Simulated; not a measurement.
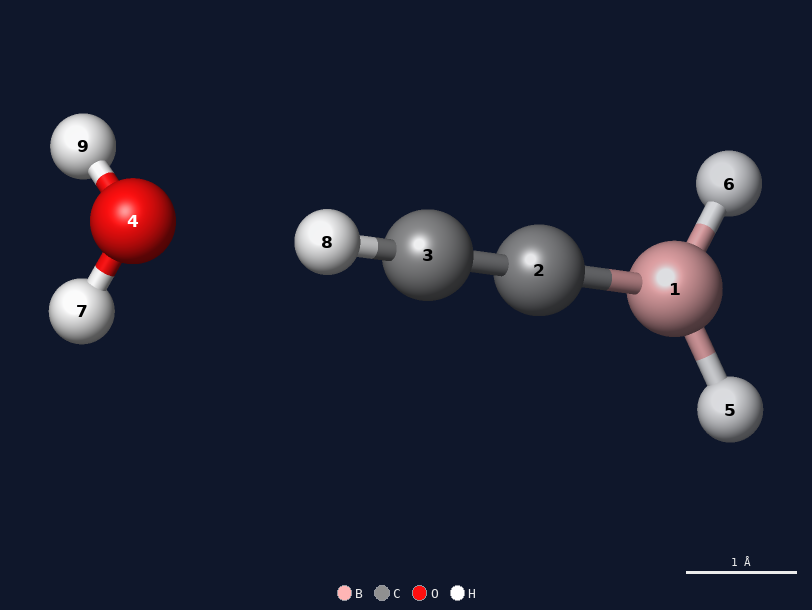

Atoms carry their numbers in the input. The geometry was computed by an optimisation with PBE-D4/def2-SVP. No frequency run is at hand to confirm it as a minimum.

Which atoms are bonded, and how long are the bonds?

```json
{"bond": "B1–C2", "length (Å)": "1.504"}
{"bond": "B1–H5", "length (Å)": "1.217"}
{"bond": "B1–H6", "length (Å)": "1.217"}
{"bond": "C2–C3", "length (Å)": "1.236"}
{"bond": "C3–H8", "length (Å)": "1.097"}
{"bond": "O4–H7", "length (Å)": "0.976"}
{"bond": "O4–H9", "length (Å)": "0.976"}
```

Cost: the calculation behind this (9 atoms in its input) needed 45 s of wall time on 2 threads of Arm Neoverse V1. The host was shared, so the time is rough. The program was a development build.
